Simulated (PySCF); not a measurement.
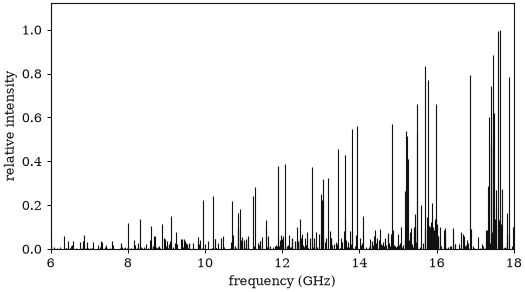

Simulated rotational absorption lines between 6 and 18 GHz at 10 K: rigid rotor with the equilibrium constants and dipole of one optimised conformer (PBE0-D3(BJ)/def2-SVP, PySCF 2.14.0), commonest isotopes; no centrifugal distortion, hyperfine structure, internal rotation or nuclear-spin weights; lines within 1 MHz of each other are summed.

Which molecule gives this spectrum?
A. C₂ClNSe, SMILES N#CC(Cl)=[Se]
B. C₄H₉ClGe, SMILES C=[CH][Ge@H]([CH3])[CH2]Cl, singlet
C. C₄H₆O (3-butenal), SMILES C=CCC=O
D. C₅H₃NS₂, SMILES N#CSc1cccs1

Option B. Rotational constants A, B, C = 2.868, 1.218, 0.9372 GHz, |μa|, |μb|, |μc| = 1.73, 0.98, 1.02 D.

Note: coarse grid, loose stop and no frequency check, small forces are noise and the end may be a saddle.

Time and hardware: 4 timed runs behind this (PBE0-D3(BJ)/def2-SVP geometry optimisation; inputs of 5 to 15 atoms) took 13 s to 1.7 min of wall time each, on one thread (processor not recorded).
